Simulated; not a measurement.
Single-point calculation, with input and output: Al3GaSb4

The run: single-point calculation of Al3GaSb4 (P-43m, 8 atoms in the cell). Method and program: DFT, LDA, plane waves, PAW.

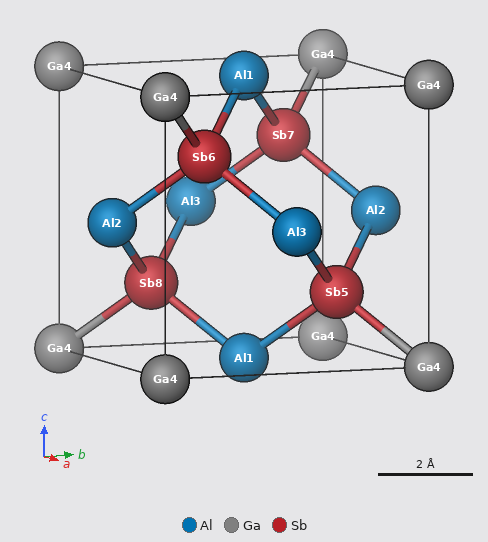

Fig. 1: The structure (ball-and-stick view of the cell of the calculation, seen slightly off an axis; atoms are numbered from 1 in the order of the input). An atom can appear more than once, as a periodic image. Near neighbours in the periodic cell (some may lie outside the picture): Al has 4 Sb at 2.64 Å; Ga has 4 Sb at 2.63 Å; Sb has 3 Al at 2.64 Å and 1 Ga at 2.63 Å.

### Input file
```yaml
crystal:
  lattice:
    - [6.0936889456, 0.0, 0.0]
    - [0.0, 6.0936889456, 0.0]
    - [0.0, 0.0, 6.0936889456]
  atoms:
    - { symbol: Al, position: [0.5, 0.5, 0.0], spin: -2.0 }
    - { symbol: Al, position: [0.5, 0.0, 0.5], spin: 1.0 }
    - { symbol: Al, position: [0.0, 0.5, 0.5], spin: -4.0 }
    - { symbol: Ga, position: [0.0, 0.0, 0.0], spin: -2.0 }
    - { symbol: Sb, position: [0.7508692135, 0.7508692135, 0.2491307865], spin: 1.0 }
    - { symbol: Sb, position: [0.7508692135, 0.2491307865, 0.7508692135], spin: 1.0 }
    - { symbol: Sb, position: [0.2491307865, 0.7508692135, 0.7508692135], spin: 1.0 }
    - { symbol: Sb, position: [0.2491307865, 0.2491307865, 0.2491307865], spin: 2.0 }
basis:
  ecutwfc: 420
kpoints:
  mp_grid: { grid: [6, 6, 6] }
hamiltonian:
  xc: lda
scf:
  occupations: { method: fixed }
output:
  forces: true
  eigenvalues: true
  stress: true
magnetization:
  spin_polarized: true
```

Hardware: 4 threads of Arm Neoverse V1, 24 GiB of memory available, shared host.

Run as:
```bash
dft run input.yaml --threads 4 --pin off --max-ram 12288MiB --backend cpu --events-out ev --progress --plain --runs-dir out
```

### Log
```
Error: inconsistent input (scf.occupations.method, magnetization): a σ = 0 step fill (method: fixed, or a smearing width below the step floor) with no hard lock on the total moment puts the same N_el/2 bands in each spin channel, which gives a total moment of zero, but the starting moments sum to -2.0000 μB; make the starting moments (crystal.atoms[].spin / magnetization.per_species / magnetization.initial_magnetization) sum to zero, or set magnetization.spin_locking.lock_magnetization: hard with an even integer magnetization.initial_magnetization, or use a smearing method with a finite width, such as fermi_dirac
```

### What the run reported

```csv
quantity,value
outcome,refused by the program
space group (tolerance 0.01 Å),P-43m (215)
```

### Diagnosis

Settings chosen away from the usual ones: magnetization set to {"spin_polarized": true}. The program refused the input: “inconsistent input (scf.occupations.method, magnetization): a σ = 0 step fill (method: fixed, or a smearing width below the step floor) with no hard lock on the total moment puts the same N_el/2 bands in each spin channel, which gives a total moment of zero, but the starting moments sum to -2.0000 μB …”

Time and hardware: the run behind this (8 atoms in its input) lasted 0.12 s of wall time on 4 threads of Arm Neoverse V1. The machine was shared, and the program was a development build.
